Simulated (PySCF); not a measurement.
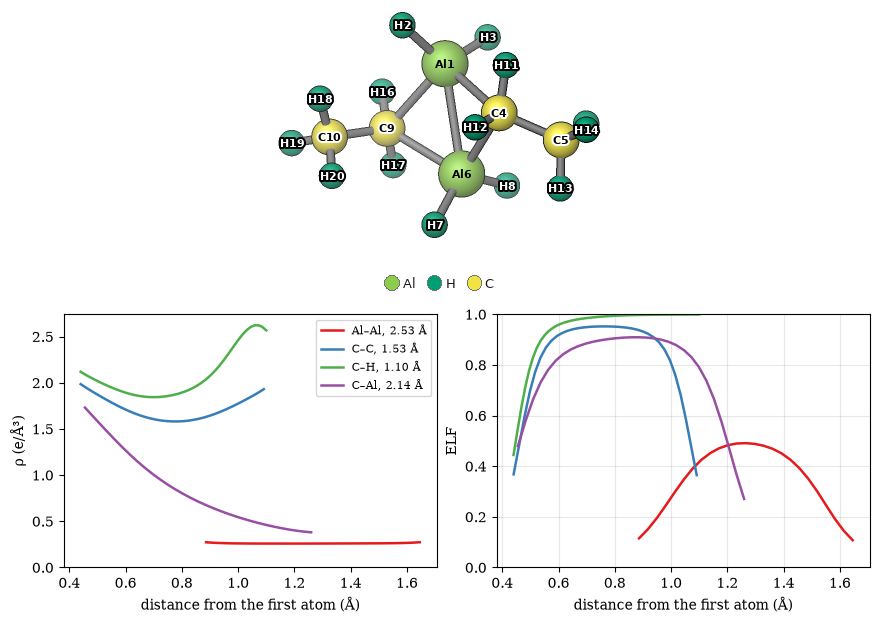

C4H14Al2 ((H2Al-mu-Et)2). Electron density and ELF along straight lines between neighbouring atoms. The curves leave out the atomic cores. The structure is drawn too.

Geometry: PBE0-D3(BJ)/def2-SVP.

The calculation used PBE0/pcSseg-1 Al:pcSseg-2, SCF density, gas phase, non-relativistic in PySCF.

Input file:

```
{"job": {"kind": "nmr", "xc": "PBE0", "basis": {"default": "pcSseg-1", "Al": "pcSseg-2"}}, "charge": 0, "multiplicity": 1}
Al    -0.821294    -1.201996    -0.217698
H     -0.070219    -2.588207    -0.031901
H     -2.380164    -1.061014    -0.491307
C     -0.384739    -0.073303     1.576134
C     -1.090499     1.044569     2.358196
Al     0.093791     1.155647    -0.113640
H      1.556898     1.695361     0.179892
H     -1.141313     2.097720    -0.450968
C      0.314307    -0.225571    -1.752808
C      1.732620    -0.775854    -1.926311
H     -0.895823    -1.015036     1.872586
H      0.641353    -0.230860     1.952630
H     -0.599881     2.025204     2.227374
H     -1.092432     0.839980     3.440324
H     -2.131522     1.165834     2.025312
H     -0.400931    -0.821186    -2.360354
H      0.214597     0.744024    -2.285464
H      1.822902    -1.787119    -1.503127
H      2.023257    -0.830897    -2.987257
H      2.471513    -0.143155    -1.412271
```

Launched as:

```sh
OMP_NUM_THREADS=1 python probes_run.py task.json out
```

Question: What can be read from the curves?

Answer: Al–Al (2.53 Å): ρ at the midpoint is about 0.26 e/Å³; the ELF is about 0.50 at the midpoint.
C–C (1.53 Å): ρ is about 1.6 e/Å³ halfway; the ELF peaks at about 0.95 between the atoms (localised, covalent bonding).
C–H (1.10 Å): the density is about 1.9 e/Å³ at the midpoint; the ELF climbs to about 1 towards the hydrogen, as it does in any bond to H (a covalent bond by its length).
C–Al (2.14 Å): the density is about 0.48 e/Å³ at the midpoint; the ELF peaks at about 0.90 between the atoms; a shared but strongly polarised pair.

The PBE0/pcSseg-1 Al:pcSseg-2 NMR shielding run behind this (20 atoms in its input) needed 44 s on one thread of Arm Neoverse V1, with a peak memory of 1.1 GiB. The host was shared with other jobs.
